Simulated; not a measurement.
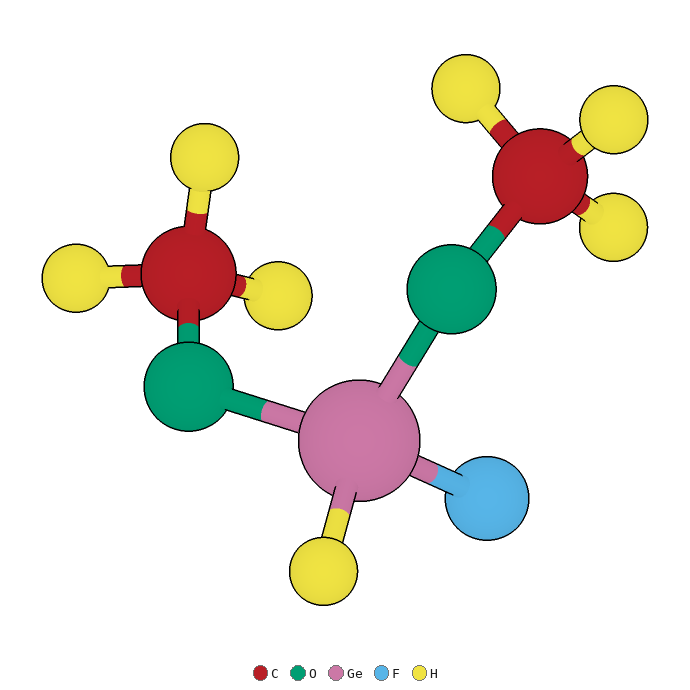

The picture comes from a calculation with the program.

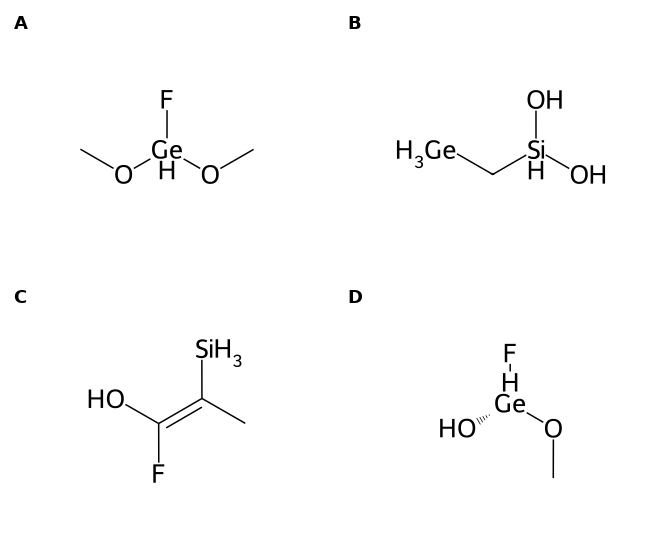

> The first picture shows one of the molecules drawn in the second. Which?

A, `C[O][GeH]([F])[O]C`.

Run times: 4 timed runs behind this needed 20 to 46 s of wall time each, on one NVIDIA H100 GPU, with 2 threads of AMD EPYC 7R13. Shared hosts and GPUs; development build.
